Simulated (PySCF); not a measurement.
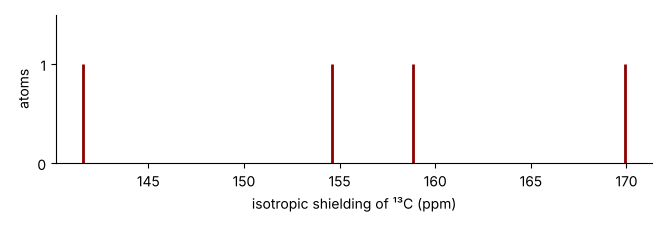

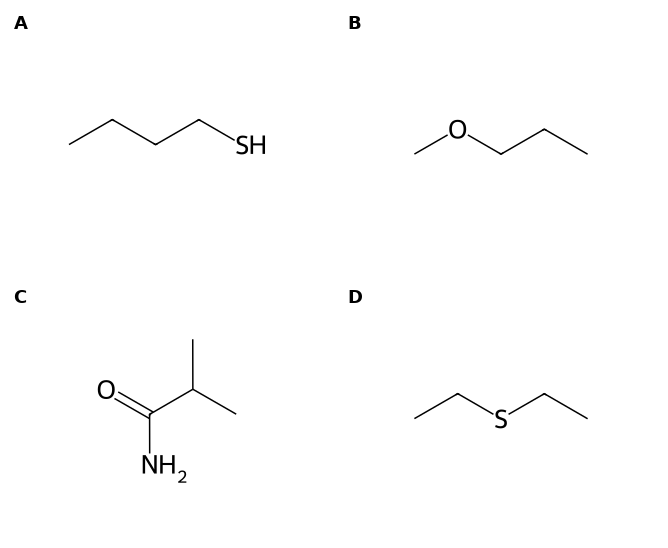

The sticks are computed shieldings of one of the molecules, for one fixed geometry (GFN2-xTB) with near-equal lines merged to their mean. Low shielding means a high chemical shift. Method: GIAO PBE0/pcSseg-1 NMR shielding, non-relativistic, gas phase (PySCF 2.14.0).

Match the spectrum to a structure.

A, `CCCCS`. Its 4 C atoms give lines at 141.6, 154.6, 158.8, 169.9 ppm.

Timing: 4 timed runs behind this (PBE0/pcSseg-1 NMR shielding; inputs of 15 atoms) took 7.6 to 15 s of wall time each, on one thread of Intel Xeon at 2.3 GHz (where recorded). Some hosts were shared with other jobs, which can slow a run.
